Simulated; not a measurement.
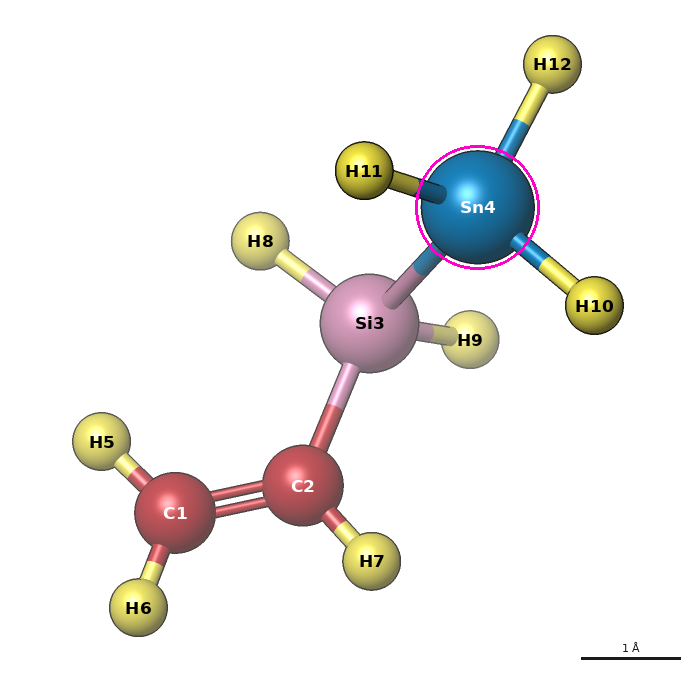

Orthographic view. Atoms fade into the background with distance from the viewer. The geometry was computed by an optimisation with PBE0-D4/def2-TZVP. No frequency run is at hand to confirm it as a minimum.

Name the neighbours of the circled atom.

Answer. The circled atom is Sn4; it is bonded to Si3, H10, H11, H12.

Which atom is farthest from the viewer?

Answer. H9, 2.0 Å behind the mean position.

What is the shortest path along bonds from the circled atom to C1?

Answer. Sn4–Si3–C2–C1, 3 bonds; through space the two are 4.61 Å apart.

Which two atoms are farthest apart in space?

Answer. H6 and H12, 6.99 Å.

Time and hardware: the PBE0-D4/def2-TZVP relaxation behind this (12 atoms in its input) took 23 s of wall time on 4 threads of Intel Xeon 6975P-C. The host was shared with other jobs. The program was a development build.
